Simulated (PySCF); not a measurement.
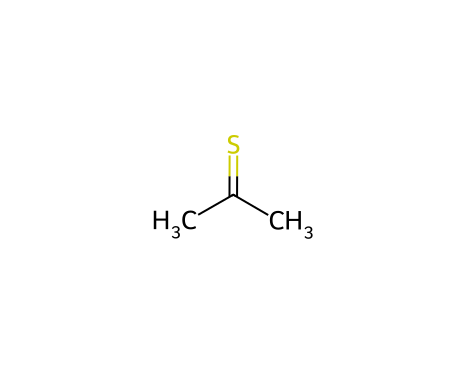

Structural formula above. Computed geometry: PBE0-D3(BJ)/def2-SVP optimisation. No frequency run is at hand to confirm it as a minimum.

Describe the 3D structure.

Formula C3H6S. As SMILES it reads `CC(C)=S`. It has no ring. The point group is C2v. Coordination: 2 C tetrahedral; 1 C trigonal planar.

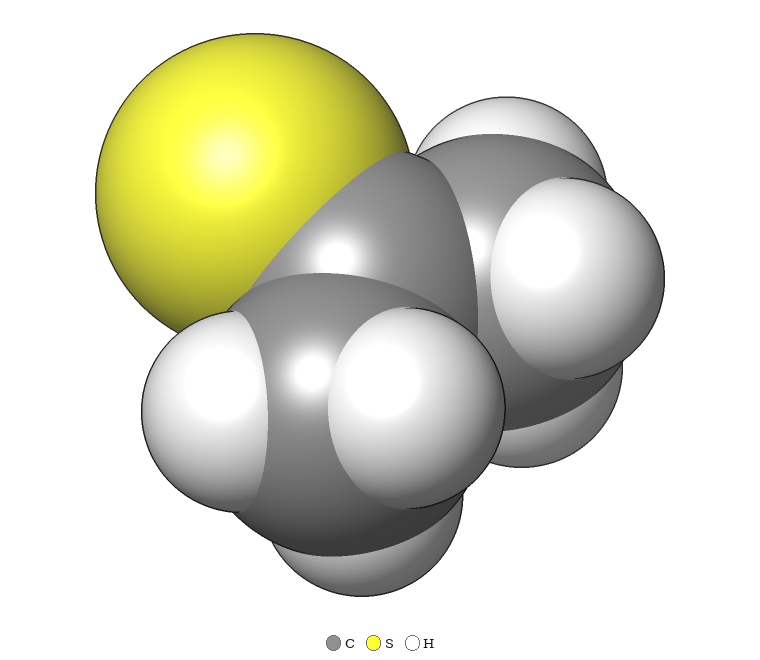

Timing: the PBE0-D3(BJ)/def2-SVP geometry optimisation behind this (10 atoms in its input) needed 10 s on one thread (processor not recorded).
